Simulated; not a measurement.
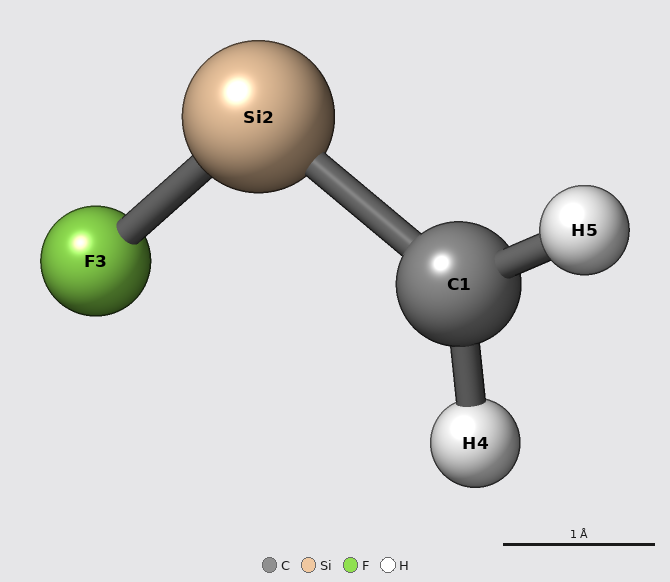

Orthographic view with a scale bar. The species has charge −1 and is a spin singlet. The computed structure is the end point of a PBE-D4/def2-SVPD optimisation. No frequency run is at hand to confirm it as a minimum.

Reconstruct the coordinates (Å) as seen: x to the right, y up, z towards the viewer, origin at the mean of the atomic positions.

```xyz
5
CH2FSi
C    0.56  -0.11   0.29
Si  -0.77   1.00  -0.08
F   -1.85   0.04  -1.10
H    0.67  -1.17  -0.04
H    1.39   0.24   0.93
```

Timing: the run behind this (5 atoms in its input) needed 17 s (wall time) on 2 threads of Arm Neoverse V2. The host was shared, and the program was a development build.
